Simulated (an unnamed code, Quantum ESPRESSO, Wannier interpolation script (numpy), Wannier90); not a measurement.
# free-standing square Cr monolayer, spacing 3.072 A in the unnamed code and in Quantum ESPRESSO with Wannier90, part 2 of 2

Aim: run one cell of free-standing square Cr monolayer, spacing 3.072 A through two programs and see how far the Hall conductivities agree.

unnamed code, and Quantum ESPRESSO with Wannier90; PBE, plane waves, spinors with spin–orbit coupling; Wannier interpolation.

So far. Step 4 (Sums over the zone): On the meshes from coarse to fine the spin Hall component z:xy at 300 K reads 0.041, 0.041 and 0.041 (hbar/e) e²/h. The value is small. Step 5 (SCF on spinors, Quantum ESPRESSO): The run ends ferromagnetic, in the typed pattern.

## (8) Wannier90

Level of this step: PBE plane-wave DFT on spinors with spin-orbit coupling, PseudoDojo norm-conserving fully relativistic potentials; Wannier functions (Wannier90).

The subspace is chosen for smoothness across the zone with the frozen states kept; with no localisation steps the functions are the projections of the trial orbitals on that subspace.

Input file w.win:

```
num_wann = 18
num_bands = 81
exclude_bands = 1-8
dis_win_max = 22.67
dis_froz_max = 1.48
dis_num_iter = 100
dis_conv_tol = 1e-7
dis_mix_ratio = 0.8
num_iter = 0
conv_tol = 1e-6
conv_window = 4
num_print_cycles = 50
guiding_centres = true
spinors = true
spn_formatted = true
write_u_matrices = true
begin projections
f=0.000000,0.000000,0.500000:s;p;d
end projections
begin unit_cell_cart
ang
 3.07200000 0.00000000 0.00000000
 0.00000000 3.07200000 0.00000000
 0.00000000 0.00000000 14.00000000
end unit_cell_cart
begin atoms_frac
Cr 0.00000000 0.00000000 0.50000000
end atoms_frac
mp_grid = 5 5 1
begin kpoints
 0.0000000000 0.0000000000 0.0000000000
 0.0000000000 0.2000000000 0.0000000000
 0.0000000000 0.4000000000 0.0000000000
 ... (the rest of the uniform mesh)
end kpoints
```

Run with:

```bash
$ OMP_NUM_THREADS=1 mpirun -n 2 wannier90.x w > wannier90.out
```

What it wrote:

```text
[excerpt: banners, tables of k-points and intermediate centres left out]
                                    SYSTEM
                                    ------
                              Lattice Vectors (Ang)
                    a_1     3.072000   0.000000   0.000000
                    a_2     0.000000   3.072000   0.000000
                    a_3     0.000000   0.000000  14.000000
                   Unit Cell Volume:     132.12058  (Ang^3)
                        Reciprocal-Space Vectors (Ang^-1)
                    b_1     2.045308   0.000000   0.000000
[...]
 All done: wannier90 exiting
```

Numbers from this step:

- gauge-invariant spread: 18.91 Å²
- diagonal spread: 1.38e-5 Å²
- off-diagonal spread: 12.50 Å²
- total spread: 31.42 Å²

Interpolated by postw90 (geninterp) along a path through the zone, the model misses the run's bands near the Fermi energy by 26 meV r.m.s. (190 meV at most).

## (9) Berry-phase sums

The same sums are made on Wannier90's model.

A script takes Wannier90's subspace and gauge as they are, with no iterations of its own, and reads the exact spin matrices. Pairs of states closer than 0.02 eV are damped in the spin and orbital sums (the key broadening serves the optics alone). Meshes are rounded to multiples of the Wannier mesh, and the results are averaged over the point group, which imposes its zeros and equalities. The key l_leaves_out drops the listed p shells from the orbital operator. The cell holds 14.0 Å along the normal, vacuum included. Logs give S/cm of that cell; tables and results give the sheet's conductance, and components with a current or field along the normal have no meaning. The axis is that of the majority spin, which the programs print as a positive magnetization.

Input file berry.in:

```
seed = w
model = wannier90
reduce_mesh = true
fermi_energy = -1.52325
temperature = 300
threads = 2
electrons = 6
moments = 0.000 0.000 4.407
meshes = 55 55 1  115 115 1  170 170 1
outer_window = -6.03 22.67
frozen_window = -6.03 1.48
l_leaves_out = 2  # p shells of the metals
broadening = 0.2
plane = -0.5 -0.5 -0.0  1 0 0  0 1 0
plane_points = 61
node_window = 0.2
node_mesh = 14
```

Run with:

```bash
$ python berry.py berry.in
```

What it wrote:

```text
Wannier interpolation of Berry-phase quantities

 bands 81, functions 18, k-points 25 (5 5 1), neighbours 6
 states in the outer window: 73 to 80; frozen: 9 to 11
 subspace: Omega_I = 18.9147 A^2 [...]; least singular value of the projections 2.68e-01; [...]; share on the trial orbitals 0.9670
 total spread 31.4151 A^2
   n      centre (A)                     spread (A^2)
   1    0.0000    0.0000    7.0000     2.3440
   2    0.0000    0.0000    7.0000     2.4727
   3    0.0000    0.0000    7.0000     3.5542
   4    0.0000    0.0000    7.0000     3.2428
   5    0.0000    0.0000    7.0000     2.5711
   6    0.0000    0.0000    7.0000     2.7405
[...]
sums are averaged over 16 operations of the point group (8 with time reversal)
 Fermi level of the model for 6 electrons at 300 K: -1.7110 eV (-188 meV from the typed one)
 model ready after 1 s

 anomalous Hall conductivity at the Fermi level (S/cm)
   mesh            T = 0: yz          zx          xy    |  T: yz          zx          xy       seconds   points summed
   55   55    1          0.0         0.0       -23.1  |         0.0         0.0       -23.1       1.6      3025
  115  115    1          0.0         0.0       -22.7  |         0.0         0.0       -23.1       1.1      1950
  170  170    1          0.0         0.0       -23.1  |         0.0         0.0       -23.1       2.2      4275
 mesh 55 55 1: spin Hall z:xy x:yz y:zx      11.1       0.4       0.6; orbital      91.6     -85.3      -1.9; Nernst   0.000   0.000  -0.035
 mesh 115 115 1: spin Hall z:xy x:yz y:zx      11.1       0.4       0.6; orbital      91.6     -85.3      -1.9; Nernst   0.000   0.000  -0.036
 mesh 170 170 1: spin Hall z:xy x:yz y:zx      11.1       0.4       0.6; orbital      91.6     -85.3      -1.9; Nernst   0.000   0.000  -0.036
 largest part removed by the averaging on the shifted mesh 55 55 1 (noise of model and mesh): ahc 0, shc 0, ohc 0

 at the Fermi level, T = 300 K: states below 6.000, density of states 0.766 /eV a cell
 anomalous Nernst conductivity yz zx xy (A/(m K)):     0.000     0.000    -0.036
 plasma energies xx yy zz (eV):    3.107    3.107    0.000
 spin moment of the model (muB):    0.000    0.000    5.054
 orbital moment about the atoms (muB):   0.0000   0.0000  -0.0149
 spin Hall conductivity ((hbar/e) S/cm); rows current, columns field
   x         0.0        0.0        0.0
             0.0        0.0        0.4
             0.0       -0.6        0.0
   y         0.0        0.0       -0.4
             0.0        0.0        0.0
             0.6        0.0        0.0
   z         0.0       11.1        0.0
           -11.1        0.0        0.0
             0.0        0.0        0.0
 orbital (atom-centred) Hall conductivity ((hbar/e) S/cm); rows current, columns field
   x         0.0        0.0        0.0
             0.0        0.0      -85.3
             0.0        1.9        0.0
   y         0.0        0.0       85.3
             0.0        0.0        0.0
            -1.9        0.0        0.0
   z         0.0       91.6        0.0
           -91.6        0.0        0.0
             0.0        0.0        0.0
[...]
curvature map on 61 x 61 points: largest |Omega| x y z (A^2)        0.0        0.0        2.4

 touching points of neighbouring bands within 0.2 eV: 0 found (0 s; the search isn't exhaustive)
    k (fractional)              lower band  E-EF (eV)  Chern number

 done after 7 s
```

Wall time 8.1 s (2 threads); peak memory 0.13 GiB.

Counting electrons on the dense mesh moves the Fermi energy by -188 meV from the typed one; the mesh and smearing of the self-consistent run and the miss of the model all enter. All sums of the script use the moved value.

The model follows the run's bands within 1.5 eV of the Fermi energy to 26 meV r.m.s. and 190 meV at worst, inside the 50 and 400 meV that were set as limits.

On the meshes from coarse to fine the Hall conductance at 300 K reads -0.084, -0.083 and -0.083 e²/h. The value is small.

On the meshes from coarse to fine the spin Hall component z:xy at 300 K reads 0.040, 0.040 and 0.040 (hbar/e) e²/h. The value is small.

## (10) Side by side

Potentials: norm-conserving in the unnamed code, norm-conserving in Quantum ESPRESSO (the same PseudoDojo files). Cutoffs 1020 and 1088.5 eV, self-consistent meshes 7×7×1 and 7×7×1, smearing 0.05 and 0.136 eV.

```
                                              quantity  unnamed  Quantum ESPRESSO
                          Hall conductivity, xy (e²/h)   -0.083            -0.083
                        Nernst conductivity, xy (nA/K)   -0.047             -0.05
                spin Hall conductivity ((hbar/e) e²/h)    0.041              0.04
miss along the path near the Fermi energy, r.m.s. (eV)  0.03412            0.0262
```

The runs together. Table of anomalous Hall conductivity by shift of the Fermi energy, zero at the neutral filling:

```
shift of the Fermi energy (eV)  unnamed (e²/h)  Quantum ESPRESSO (e²/h)
                          -1.4          0.908                    0.758
                          -1.2          0.365                    0.405
                          -1.0          0.404                    0.414
                          -0.8          0.018                    0.025
                          -0.6         -0.512                   -0.390
                          -0.4         -0.592                   -0.577
                          -0.2         -0.193                   -0.228
                           0.0        -0.0830                  -0.0830
                           0.2         -0.059                   -0.056
                           0.4         -0.043                   -0.044
                           0.6          -0.04                   -0.041
                           0.8         -0.037                   -0.038
                           1.0         -0.037                   -0.036
                           1.2        -0.0430                  -0.0390
                           1.4         -0.277                   -0.128
```

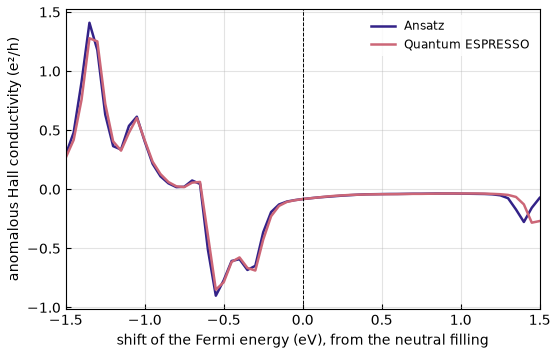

Anomalous Hall conductivity against shift of the Fermi energy.

## (11) Outcome

```json
{
  "Hall conductivity, xy, the unnamed code": "-0.083 e²/h",
  "Hall conductivity, xy, Quantum ESPRESSO": "-0.083 e²/h",
  "spin Hall conductivity, the unnamed code": "0.041 (hbar/e) e²/h",
  "spin Hall conductivity, Quantum ESPRESSO": "0.04 (hbar/e) e²/h"
}
```

In words: The Hall conductivities, -0.083 and -0.083, differ by 0 % of the larger. At the Fermi energy the spin Hall values are small in both programs, 0.041 and 0.04. A shift of the Fermi energy by ±0.1 eV moves the largest component of the unnamed-code model between -0.104 and -0.069 e²/h. Over the scan the two curves (xy) lie furthest apart at a shift of 1.50 eV (-0.073 against -0.269), which is 14 % of the larger curve's peak. Both models are summed by one script on like meshes, so this tests the states and the Wannier functions, not the sum. The spin operators differ too: projected for the unnamed code, exact for Quantum ESPRESSO. The self-consistent runs give net moments of 5.07 and 5.07 μB a cell. In the results only the spin Hall component with the spin along the moments is given; where spin–orbit splittings are small, it also hangs on the damping of close pairs (0.02 eV here). Only the intrinsic part is computed; wherever there are carriers, scattering adds side-jump and skew parts of either sign. The typed magnetic state was kept; it was not shown to be the lowest, and a real sample may order otherwise. The atoms were not relaxed.

[Logs and program files are shortened in this print: banners, set-up blocks, solver, clock and traceback lines can be left out without a mark of their own.]

[Logs are printed without paths, hosts, clocks, repeated set-up lines and the standing remarks that a program may print on its own settings, such as how far it seeks lower states.]

[Hosts, paths, dates, database ids (printed as entryN), source tags and the programs' standing remarks are cut or masked in the printed files.]

[Where a cell is said to come from a database of computed structures, the database is the Materials Project.]

[Lattice constants of own cells that a recipe calls measured were typed without a cited source.]

[This study's Quantum ESPRESSO runs used version 7.5.]
